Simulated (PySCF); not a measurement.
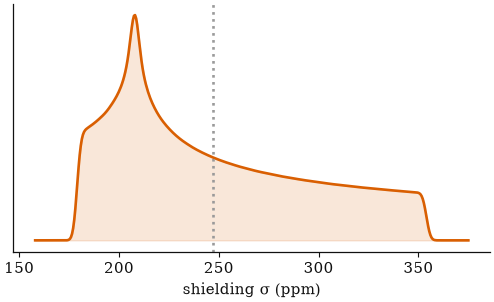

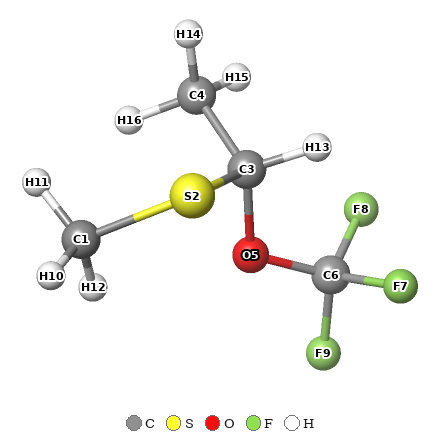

Static powder pattern (¹⁹F) from GIAO shielding tensors of C₄H₇F₃OS, SMILES CS[C@H](C)OC(F)(F)F, PBE0/pcSseg-1 in PySCF, at a GFN2-xTB geometry (no frequency check); absolute shielding, one fixed geometry of the isolated molecule without any motion, no dipolar terms. The dotted line is the isotropic value; skew is 3(σiso − σ22)/span.

### The pattern belongs to F9. Give the principal values, span and skew.

F9: σ11, σ22, σ33 = 179, 208, 354 ppm, isotropic 247, span 175 ppm, skew 0.67.

Caveats: the tight-binding geometry is rougher than a DFT one and adds to the error; one conformer of a flexible molecule.

Time and hardware: the PBE0/pcSseg-1 NMR shielding run behind this (16 atoms in its input) took 35 s of wall time on one thread of Intel Xeon Platinum 8488C, with a peak memory of 0.85 GiB. The host was shared with other jobs.
